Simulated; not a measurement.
# Single-point calculation, with input and output: NdPd3 (part 1 of 2)

System: NdPd3 (Pm-3m, 4 atoms in the cell).
Method: DFT PBE+U, scalar-relativistic, plane waves, PAW, Ueff = 7 eV on Nd f, no spin polarisation.

It belongs to a series of runs on one base structure; here: no spin polarisation. Figures and captions count atoms from 1; the log counts them from 0 in places.

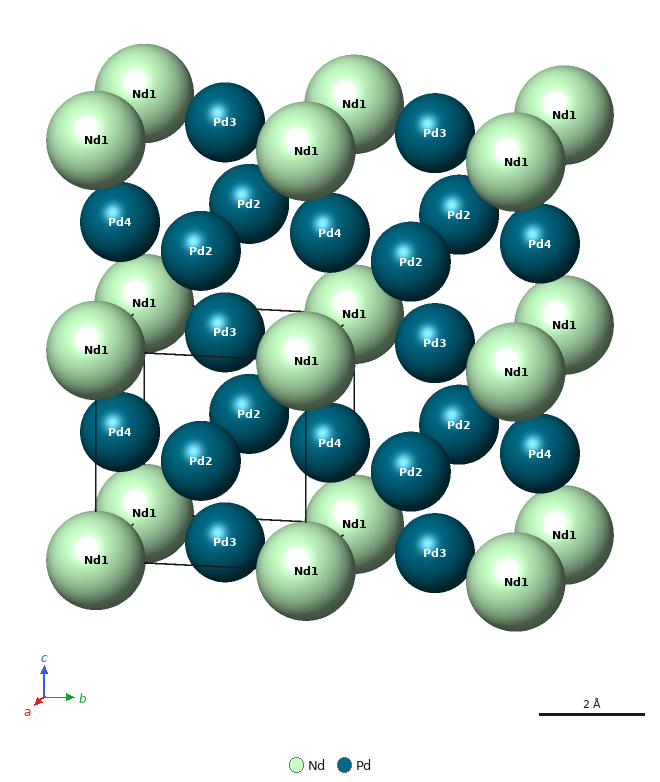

Figure 1. The structure (spheres-only view of the cell of the calculation, repeated 1 × 2 × 2, seen slightly off an axis; atoms are numbered from 1 in the order of the input). An atom can appear more than once, as a periodic image.

## Input
```yaml
crystal:
  lattice:
    - [4.1299961501, 0.0, 0.0]
    - [0.0, 4.1299961501, 0.0]
    - [0.0, 0.0, 4.1299961501]
  atoms:
    - { symbol: Nd, position: [0.0, 0.0, 0.0] }
    - { symbol: Pd, position: [0.0, 0.5, 0.5] }
    - { symbol: Pd, position: [0.5, 0.5, 0.0] }
    - { symbol: Pd, position: [0.5, 0.0, 0.5] }
basis:
  ecutwfc: 420
  ecutrho_ratio: 4
kpoints:
  mp_grid: { grid: [8, 8, 8] }
hamiltonian:
  xc: pbe
  hubbard: { sites: [{ species: Nd, l: f, u_eff: 7.0 }] }
scf:
  occupations: { method: gaussian, width: 0.05 }
output:
  forces: true
  stress: true
  eigenvalues: true
  populations: true
  hubbard: { sites: [{ species: Nd, l: f }] }
```

Run on 4 threads of Arm Neoverse V1, 24 GiB of memory available, shared host.

Run as:
```bash
dft run input.yaml --threads 4 --pin off --max-ram 9216MiB --backend cpu --events-out ev --progress --plain --runs-dir out
```

## Log
```
Nd: projections on atomic orbitals take those of the free atom [Kr 4d10] 4f4 5s2 5p6 5d0 6s2, of charge +0.00 (hamiltonian.pseudopotentials.projection_atoms); the dataset's partial waves leave at most 1.1e-3 of an orbital's norm unspanned inside its sphere
Pd: projections on atomic orbitals take those of the free atom [Ar 3d10] 4s2 4p6 4d10, of charge +0.00 (hamiltonian.pseudopotentials.projection_atoms); the dataset's partial waves leave at most 1.0e-5 of an orbital's norm unspanned inside its sphere
band count auto-derived: 43, from the close of a first SCF at 41 (N_el = 68.0; filled up to band 34; 41 by the electrons, moments and atoms)
Engine: dft, aarch64-unknown-linux-gnu
Pseudopotentials: kind: paw
Pseudopotential: Nd, paw, valence charge 14, recommended cutoff 420 eV (normal), Nd.paw
Pseudopotential: Pd, paw, valence charge 18, recommended cutoff 420 eV (normal), Pd.paw
Functional definition: PBE
  parameter kappa = 0.804
  parameter beta = 0.06672455060314922
  exchange = pbe_x(kappa = kappa, mu = beta*pi^2/3)
  correlation = pbe_c(beta = beta)
Crystal: 4 atoms, lattice volume = 70.445 Å³
Basis set: ecut = 420 eV, 1357 PW (Γ), exchange–correlation on 60×60×60 points (8 copies of the dense FFT grid, shifted against one another)
Bands: 41, of which v1, the nominal top of the filled ones, is band 34 counted from 1 (33 counted from 0)
Symmetry: 48 space group operations
Space group: Pm-3m (ITA 221), of the structure as read, at distance tolerance 4.1e-5 Å
k-points: 35 of 512
Non-local potential: Nd, projectors of the file, l = 0: 3, l = 1: 2, l = 2: 2, l = 3: 3
Non-local potential: Pd, projectors of the file, l = 0: 2, l = 1: 2, l = 2: 2, l = 3: 1
PAW form: soft (Blöchl's): semilocal exchange-correlation on the pseudo side does not see the compensation charge
PAW one-centre angular grid: Nd, 590 points (default); XC on 64 Gauss nodes
PAW one-centre angular grid: Pd, 590 points (default); XC on 64 Gauss nodes
Initial density: superposition of atomic densities (chi_scale 0.1, normalization cell, long waves kept (reshape's long-wave potential 0.00 eV rms))
Initial wavefunctions: pseudopotential atomic-orbital guess
Functional: x = pbe(κ = 0.804, μ = 0.2195149727645171), c = pbe(β = 0.06672455060314922)
SCF iter   1: F=—  HF=-28298.846234 eV  |F-HF|=—  |Δ(HF+E_count)|=         —  Δρ=1.22e0  dr2=1.66e3  ethr=3.10e-3  ⟨swp⟩=5.6  Hψ=4721  notcnv=0
preconditioner: auto → Kerker (q_TF=auto, 2.712 Å⁻¹)  [metal: Δε(μ)=0.005 eV  Ē_g=6.294 eV  σ=0.050 eV  W_gap=0.06  n_scr=26 (ndim 8)  ℏωp=28.7 eV  f_vac=0.000  D(μ)=8.81/eV (n_scr^D=122)]
SCF iter   2: F=—  HF=-28472.056353 eV  |F-HF|=—  |Δ(HF+E_count)|=    1.73e2  Δρ=7.70e-1  dr2=5.36e2  ethr=3.10e-3  ⟨swp⟩=11.4  Hψ=8125  notcnv=0  defer=69
SCF iter   3: F=—  HF=-28336.839181 eV  |F-HF|=—  |Δ(HF+E_count)|=    1.35e2  Δρ=5.57e-1  dr2=2.57e2  ethr=3.10e-3  ⟨swp⟩=7.6  Hψ=5260  notcnv=0  defer=65
SCF iter   4: F=—  HF=-28243.390117 eV  |F-HF|=—  |Δ(HF+E_count)|=    9.34e1  Δρ=2.17e-1  dr2=3.57e1  ethr=3.10e-3  ⟨swp⟩=7.6  Hψ=6200  notcnv=0  defer=28
SCF iter   5: F=—  HF=-28306.516491 eV  |F-HF|=—  |Δ(HF+E_count)|=    6.31e1  Δρ=1.27e0  dr2=1.41e3  ethr=3.10e-3  ⟨swp⟩=6.7  Hψ=6036  notcnv=0  defer=4  recentre
SCF iter   6: F=—  HF=-28254.826284 eV  |F-HF|=—  |Δ(HF+E_count)|=    5.17e1  Δρ=3.25e-1  dr2=9.08e1  ethr=3.10e-3  ⟨swp⟩=9.3  Hψ=4679  notcnv=0  defer=68
SCF iter   7: F=—  HF=-28242.165750 eV  |F-HF|=—  |Δ(HF+E_count)|=    1.27e1  Δρ=4.19e-2  dr2=1.91e0  ethr=3.10e-3  ⟨swp⟩=5.9  Hψ=3652  notcnv=0  defer=54
SCF iter   8: F=—  HF=-28242.576997 eV  |F-HF|=—  |Δ(HF+E_count)|=   4.11e-1  Δρ=6.57e-2  dr2=3.91e0  ethr=2.80e-3  ⟨swp⟩=5.0  Hψ=2283  notcnv=0  defer=8
SCF iter   9: F=—  HF=-28242.605107 eV  |F-HF|=—  |Δ(HF+E_count)|=   2.81e-2  Δρ=6.62e-2  dr2=3.91e0  ethr=2.80e-3  ⟨swp⟩=1.5  Hψ=1526  notcnv=0
SCF iter  10: F=—  HF=-28243.408772 eV  |F-HF|=—  |Δ(HF+E_count)|=   8.04e-1  Δρ=9.56e-2  dr2=8.39e0  ethr=2.80e-3  ⟨swp⟩=5.5  Hψ=3163  notcnv=0
SCF iter  11: F=—  HF=-28242.898415 eV  |F-HF|=—  |Δ(HF+E_count)|=   5.10e-1  Δρ=6.53e-2  dr2=3.84e0  ethr=2.80e-3  ⟨swp⟩=3.2  Hψ=2047  notcnv=0  defer=12
SCF iter  12: F=—  HF=-28242.661711 eV  |F-HF|=—  |Δ(HF+E_count)|=   2.37e-1  Δρ=5.66e-2  dr2=2.53e0  ethr=2.80e-3  ⟨swp⟩=2.1  Hψ=1634  notcnv=0  defer=8
SCF iter  13: F=—  HF=-28242.562336 eV  |F-HF|=—  |Δ(HF+E_count)|=   9.94e-2  Δρ=5.58e-2  dr2=2.27e0  ethr=2.80e-3  ⟨swp⟩=2.6  Hψ=1830  notcnv=0  defer=1
SCF iter  14: F=—  HF=-28242.309444 eV  |F-HF|=—  |Δ(HF+E_count)|=   2.53e-1  Δρ=1.98e-2  dr2=2.07e-1  ethr=2.80e-3  ⟨swp⟩=3.9  Hψ=2385  notcnv=0  defer=4
SCF iter  15: F=—  HF=-28242.345921 eV  |F-HF|=—  |Δ(HF+E_count)|=   3.65e-2  Δρ=1.66e-2  dr2=1.29e-1  ethr=3.05e-4  ⟨swp⟩=5.2  Hψ=2967  notcnv=0  defer=1
SCF iter  16: F=—  HF=-28242.285658 eV  |F-HF|=—  |Δ(HF+E_count)|=   6.03e-2  Δρ=8.63e-3  dr2=1.13e-2  ethr=1.89e-4  ⟨swp⟩=3.4  Hψ=1917  notcnv=0  defer=1
SCF iter  17: F=—  HF=-28242.333268 eV  |F-HF|=—  |Δ(HF+E_count)|=   4.76e-2  Δρ=1.75e-2  dr2=4.58e-2  ethr=1.66e-5  ⟨swp⟩=2.1  Hψ=1969  notcnv=0
SCF iter  18: F=—  HF=-28242.324318 eV  |F-HF|=—  |Δ(HF+E_count)|=   8.95e-3  Δρ=1.77e-2  dr2=8.52e-2  ethr=1.66e-5  ⟨swp⟩=2.3  Hψ=1737  notcnv=0
SCF iter  19: F=—  HF=-28242.284755 eV  |F-HF|=—  |Δ(HF+E_count)|=   3.96e-2  Δρ=7.02e-3  dr2=2.37e-2  ethr=1.66e-5  ⟨swp⟩=2.2  Hψ=2451  notcnv=0
SCF iter  20: F=—  HF=-28242.283476 eV  |F-HF|=—  |Δ(HF+E_count)|=   1.28e-3  Δρ=3.72e-3  dr2=8.73e-3  ethr=1.66e-5  ⟨swp⟩=2.1  Hψ=2191  notcnv=0
SCF iter  21: F=—  HF=-28242.283909 eV  |F-HF|=—  |Δ(HF+E_count)|=   4.33e-4  Δρ=3.70e-3  dr2=5.24e-3  ethr=1.28e-5  ⟨swp⟩=1.1  Hψ=1509  notcnv=0
SCF iter  22: F=—  HF=-28242.284306 eV  |F-HF|=—  |Δ(HF+E_count)|=   3.98e-4  Δρ=3.73e-3  dr2=3.41e-3  ethr=7.71e-6  ⟨swp⟩=1.4  Hψ=1454  notcnv=0
SCF iter  23: F=—  HF=-28242.287595 eV  |F-HF|=—  |Δ(HF+E_count)|=   3.29e-3  Δρ=5.98e-3  dr2=5.64e-3  ethr=5.01e-6  ⟨swp⟩=2.0  Hψ=1706  notcnv=0  recentre
SCF iter  24: F=—  HF=-28242.283036 eV  |F-HF|=—  |Δ(HF+E_count)|=   4.56e-3  Δρ=2.11e-3  dr2=7.35e-4  ethr=5.01e-6  ⟨swp⟩=2.0  Hψ=1711  notcnv=0
SCF iter  25: F=—  HF=-28242.283043 eV  |F-HF|=—  |Δ(HF+E_count)|=   7.19e-6  Δρ=2.20e-3  dr2=7.62e-4  ethr=1.08e-6  ⟨swp⟩=1.9  Hψ=1558  notcnv=0  defer=1
SCF iter  26: F=—  HF=-28242.282437 eV  |F-HF|=—  |Δ(HF+E_count)|=   6.06e-4  Δρ=9.39e-4  dr2=3.65e-4  ethr=1.08e-6  ⟨swp⟩=1.0  Hψ=1435  notcnv=0
SCF iter  27: F=—  HF=-28242.282470 eV  |F-HF|=—  |Δ(HF+E_count)|=   3.29e-5  Δρ=8.57e-4  dr2=3.64e-4  ethr=5.36e-7  ⟨swp⟩=1.1  Hψ=1437  notcnv=0
SCF iter  28: F=—  HF=-28242.282450 eV  |F-HF|=—  |Δ(HF+E_count)|=   1.99e-5  Δρ=5.92e-4  dr2=1.08e-4  ethr=5.36e-7  ⟨swp⟩=2.2  Hψ=2144  notcnv=0
SCF iter  29: F=—  HF=-28242.282469 eV  |F-HF|=—  |Δ(HF+E_count)|=   1.87e-5  Δρ=5.60e-4  dr2=6.04e-5  ethr=1.59e-7  ⟨swp⟩=2.0  Hψ=2162  notcnv=0  recentre
SCF iter  30: F=—  HF=-28242.282424 eV  |F-HF|=—  |Δ(HF+E_count)|=   4.49e-5  Δρ=1.78e-4  dr2=1.82e-5  ethr=8.89e-8  ⟨swp⟩=1.3  Hψ=1453  notcnv=0
SCF iter  31: F=—  HF=-28242.282467 eV  |F-HF|=—  |Δ(HF+E_count)|=   4.24e-5  Δρ=5.89e-4  dr2=7.59e-5  ethr=2.67e-8  ⟨swp⟩=2.4  Hψ=2041  notcnv=0  recentre
SCF iter  32: F=—  HF=-28242.282437 eV  |F-HF|=—  |Δ(HF+E_count)|=   2.95e-5  Δρ=3.30e-4  dr2=1.40e-5  ethr=2.67e-8  ⟨swp⟩=1.7  Hψ=1520  notcnv=0
SCF iter  33: F=—  HF=-28242.282429 eV  |F-HF|=—  |Δ(HF+E_count)|=   8.31e-6  Δρ=2.42e-4  dr2=9.84e-6  ethr=2.06e-8  ⟨swp⟩=1.0  Hψ=1435  notcnv=0
SCF iter  34: F=—  HF=-28242.282422 eV  |F-HF|=—  |Δ(HF+E_count)|=   7.22e-6  Δρ=9.23e-5  dr2=2.72e-6  ethr=1.45e-8  ⟨swp⟩=1.1  Hψ=1437  notcnv=0
SCF iter  35: F=—  HF=-28242.282429 eV  |F-HF|=—  |Δ(HF+E_count)|=   7.91e-6  Δρ=2.48e-4  dr2=8.87e-6  ethr=4.00e-9  ⟨swp⟩=1.9  Hψ=1573  notcnv=0  recentre
SCF iter  36: F=—  HF=-28242.282421 eV  |F-HF|=—  |Δ(HF+E_count)|=   8.93e-6  Δρ=4.32e-5  dr2=1.35e-6  ethr=4.00e-9  ⟨swp⟩=1.5  Hψ=1482  notcnv=0
SCF iter  37: F=—  HF=-28242.282420 eV  |F-HF|=—  |Δ(HF+E_count)|=   2.19e-7  Δρ=2.80e-5  dr2=5.74e-7  ethr=1.98e-9  ⟨swp⟩=1.5  Hψ=1517  notcnv=0
SCF iter  38: F=—  HF=-28242.282420 eV  |F-HF|=—  |Δ(HF+E_count)|=   1.14e-8  Δρ=3.31e-5  dr2=4.03e-7  ethr=8.44e-10  ⟨swp⟩=2.0  Hψ=2157  notcnv=0  recentre
SCF iter  39: F=—  HF=-28242.282420 eV  |F-HF|=—  |Δ(HF+E_count)|=   6.79e-8  Δρ=3.22e-5  dr2=8.76e-7  ethr=5.93e-10  ⟨swp⟩=2.0  Hψ=2306  notcnv=0
SCF iter  40: F=—  HF=-28242.282420 eV  |F-HF|=—  |Δ(HF+E_count)|=   3.87e-8  Δρ=1.61e-5  dr2=1.42e-7  ethr=5.93e-10  ⟨swp⟩=1.9  Hψ=1553  notcnv=0
SCF iter  41: F=-28242.282420 eV  HF=-28242.282420 eV  |F-HF|=3.31e-9  |Δ(HF+E_count)|=   1.36e-8  Δρ=9.04e-6  dr2=5.63e-8  ethr=1.47e-10  ⟨swp⟩=6.4  Hψ=5402  notcnv=0
SCF 1, on 41 bands, converged in 41 iterations: F = -28242.282420 eV; the run's SCF on all bands comes behind
  greatest PAW one-centre occupation: 0.999 electrons in one spin orbital (limit 2), on the Pd atom at site 3 (counted from 0), in its partial waves of l = 0
Following the negative reading down, search 1: the free energy F (with its fill's electron-count term) along its direction. At the converged state itself: F - F(close) = +4.002e-11 eV
  point 1 (+, 4.0e-4 eV away): F - F(close) = -2.200e-1 eV
  point 2 (+, 1.6e-3 eV away): F - F(close) = -7.595e-1 eV
  point 3 (+, 6.4e-3 eV away): F - F(close) = -1.467e0 eV
  point 4 (+, 2.6e-2 eV away): F - F(close) = -1.612e0 eV
  point 5 (+, 1.0e-1 eV away): F - F(close) = -1.719e0 eV
  point 6 (+, 4.1e-1 eV away): F - F(close) = -1.759e0 eV
  point 7 (+, 1.6e0 eV away): F - F(close) = +2.774e-2 eV
  point 8 (-, 2.6e-2 eV away): F - F(close) = -1.675e0 eV
  point 9 (-, 1.0e-1 eV away): F - F(close) = -1.841e0 eV
  point 10 (-, 4.1e-1 eV away): F - F(close) = -4.778e-1 eV
Initial density: handed on by an earlier stage of this run
Initial wavefunctions: those handed on with the density
```

Time and hardware: the PBE+U single point behind this (4 atoms in its input) needed 21 s of wall time on 4 threads of Arm Neoverse V1. The machine was shared, so the time is rough. The program was a development build.
